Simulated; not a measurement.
Run report: InHBr2, geometry relaxation

The run: geometry relaxation of InHBr2, SMILES [Br][InH][Br]. Method and program: RKS r2SCAN-D4/def2-TZVP.

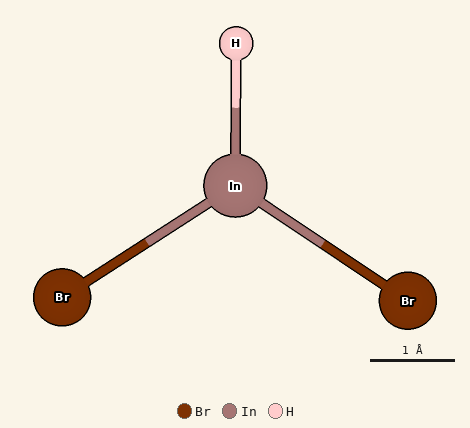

*The input geometry (ball-and-stick view, seen on its broad side). Sticks mark near contacts.*

## Summary

- outcome: converged
- total energy: −145286.9068 eV
- mean-field energy: −145286.8843 eV
- largest force (length of the vector) at the end: 0.004 eV/Å
- hardware: 1 thread of Arm Neoverse V2, 24 GiB of memory available, shared host
- wall time: 49 s
- peak memory: 0.21 GiB

## Input file
```yaml
crystal:
  periodic: [false, false, false]
  atoms:
    - { symbol: Br, position_ang: [-1.813912, 0.935917, -1.165961] }
    - { symbol: In, position_ang: [0.15879, 0.138409, 0.142262] }
    - { symbol: Br, position_ang: [0.622454, -2.296352, -0.165055] }
    - { symbol: H, position_ang: [1.088168, 1.161827, 1.168454] }
basis:
  gaussian: { orbitals: def2-TZVP }
hamiltonian:
  xc: r2scan
  dispersion: d4
output:
  forces: true
relax:
  f_tol: 0.003
  max_steps: 120
```

Run as:
```bash
dft run input.yaml --threads 1 --pin off --max-ram 2560MiB --backend cpu --events-out ev --progress --plain --runs-dir out
```

## The program's output
```
The last accepted step is kept in [file] (removed where the run ends without a failure and the disk answers)
Engine: dft, aarch64-unknown-linux-gnu
Functional definition: r2SCAN
  parameter k0 = 0.174
  parameter k1 = 0.065
  parameter a1 = 4.9479
  exchange = r2scan_x(k0 = k0, k1 = k1, a1 = a1)
  correlation = r2scan_c
1184 factors; their error is unknown
mean field evaluation 1: about -145285.8100 eV, gradient 2.0e1 eV
mean field evaluation 2: about -145284.8837 eV, gradient 2.9e1 eV
mean field evaluation 4: about -145286.9073 eV, gradient 1.2e0 eV
mean field evaluation 8: about -145286.8618 eV, gradient 1.5e-1 eV
mean field evaluation 16: about -145286.8619 eV, gradient 2.7e-5 eV
mean field -145286.86187711 eV, -5339.1936950119 hartree, gradient 2.7e-5 eV, S^2 0.000000; 0 other end points of the search recorded, 0 dependent functions left out
the calculation of the forces begins
reference -145286.86188877 eV, -5339.1936954405 hartree; 46, 46 occupied and 106, 106 virtual orbitals, 1184 factors
relax step   1: F+E_penalty+E_count = -145286.88411438 eV  Δ(F+E_penalty+E_count) = +0.000e0 eV  max|allowed force component| = 4.428e-1 eV/Å  Δτ_max = 0.0000 Å  (26 SCF iters, accepted)
these checks for a lower state are left out or cut short: starts, cluster_reference, orbital_swaps, neighbouring_geometries, increment
1184 factors; their error is unknown
mean field -145286.87445808 eV, -5339.1941573539 hartree, gradient 7.6e-6 eV, S^2 0.000000; 0 other end points of the search recorded, 0 dependent functions left out
the calculation of the forces begins
reference -145286.87446960 eV, -5339.1941577773 hartree; 46, 46 occupied and 106, 106 virtual orbitals, 1184 factors
relax step   2: F+E_penalty+E_count = -145286.89703278 eV  Δ(F+E_penalty+E_count) = -1.292e-2 eV  max|allowed force component| = 3.365e-1 eV/Å  Δτ_max = 0.0652 Å  (30 SCF iters, accepted)
these checks for a lower state are left out or cut short: starts, cluster_reference, orbital_swaps, neighbouring_geometries, increment
1184 factors; their error is unknown
mean field -145286.88433701 eV, -5339.1945203980 hartree, gradient 2.2e-5 eV, S^2 0.000000; 0 other end points of the search recorded, 0 dependent functions left out
the calculation of the forces begins
reference -145286.88434859 eV, -5339.1945208234 hartree; 46, 46 occupied and 106, 106 virtual orbitals, 1184 factors
relax step   3: F+E_penalty+E_count = -145286.90678479 eV  Δ(F+E_penalty+E_count) = -9.752e-3 eV  max|allowed force component| = 2.983e-3 eV/Å  Δτ_max = 0.0255 Å  (29 SCF iters, accepted)
1184 factors; their error is unknown
mean field evaluation 32: about -145286.8843 eV, gradient 2.6e-5 eV
```

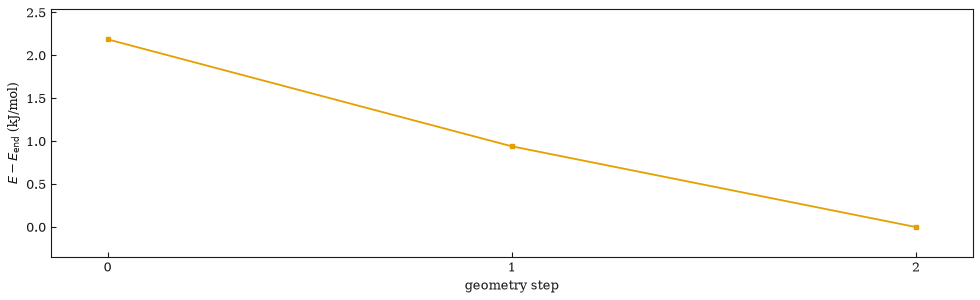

*Progress of the relaxation, step by step (the first geometry is step 0 here and step 1 in the log).*

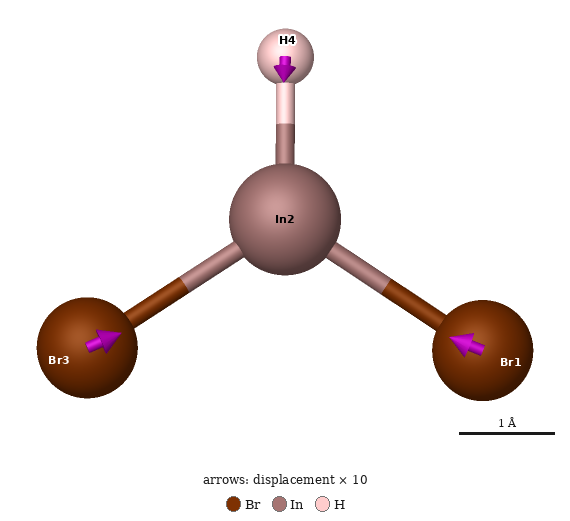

*The starting structure with the displacements as pink arrows, magnified 10 times (ball-and-stick view, seen at a tilt). The two geometries are laid on each other by the best rigid fit.*

Br3 moves most after the best rigid fit: 0.040 Å. By element the largest moves are Br 0.040 Å, H 0.028 Å, In 0.007 Å. Among the contacts that change: Br1–In2 2.498 → 2.458 Å, In2–H4 1.722 → 1.696 Å. The energy falls by 2.19 kJ/mol in 2 geometry steps. The largest force component goes from 0.44 to 0.003 eV/Å. (Atoms are counted from 1 in the order of the input.)

```
mean field -145286.88433701 eV, -5339.1945203980 hartree, gradient 2.6e-5 eV, S^2 0.000000; 1 other end points of the search recorded, 0 dependent functions left out
the calculation of the forces begins
reference -145286.88434859 eV, -5339.1945208234 hartree; 46, 46 occupied and 106, 106 virtual orbitals, 1184 factors
Total energy: -145286.90679637 eV, -5339.1953457642 hartree
Atom 0 at    -1.784337     0.916963    -1.150668 Å, force     0.001799    -0.001762     0.001105 eV/Å
Atom 1 at     0.152722     0.136532     0.146151 Å, force    -0.002529    -0.001134    -0.002983 eV/Å
Atom 2 at     0.611039    -2.258227    -0.165846 Å, force    -0.001049     0.000817    -0.000400 eV/Å
Atom 3 at     1.076075     1.144533     1.150063 Å, force     0.001779     0.002079     0.002279 eV/Å
Dipole moment:     0.249086     0.271765     0.271056 e Å
```

## Trajectory as extended XYZ (Å, eV, eV/Å), 3 frames, from step=1 to step=3
```
4
Properties=species:S:1:pos:R:3:forces:R:3 step=1 energy=-145286.88411
Br   -1.8139    0.9359   -1.1660    0.3598  -0.1506   0.2298
In    0.1588    0.1384    0.1423   -0.1114  -0.1048  -0.0834
Br    0.6225   -2.2964   -0.1651   -0.0855   0.4428   0.0477
H     1.0882    1.1618    1.1685   -0.1630  -0.1874  -0.1941
4
Properties=species:S:1:pos:R:3:forces:R:3 step=2 energy=-145286.89703
Br   -1.7658    0.9038   -1.1401   -0.2677   0.1119  -0.1772
In    0.1505    0.1346    0.1448    0.1146   0.1295   0.1227
Br    0.6022   -2.2344   -0.1664    0.0672  -0.3365  -0.0408
H     1.0686    1.1357    1.1413    0.0859   0.0951   0.0953
4
Properties=species:S:1:pos:R:3:forces:R:3 step=3 energy=-145286.90678
Br   -1.7843    0.9170   -1.1507    0.0018  -0.0018   0.0011
In    0.1527    0.1365    0.1462   -0.0025  -0.0011  -0.0030
Br    0.6110   -2.2582   -0.1658   -0.0010   0.0008  -0.0004
H     1.0761    1.1445    1.1501    0.0018   0.0021   0.0023
```
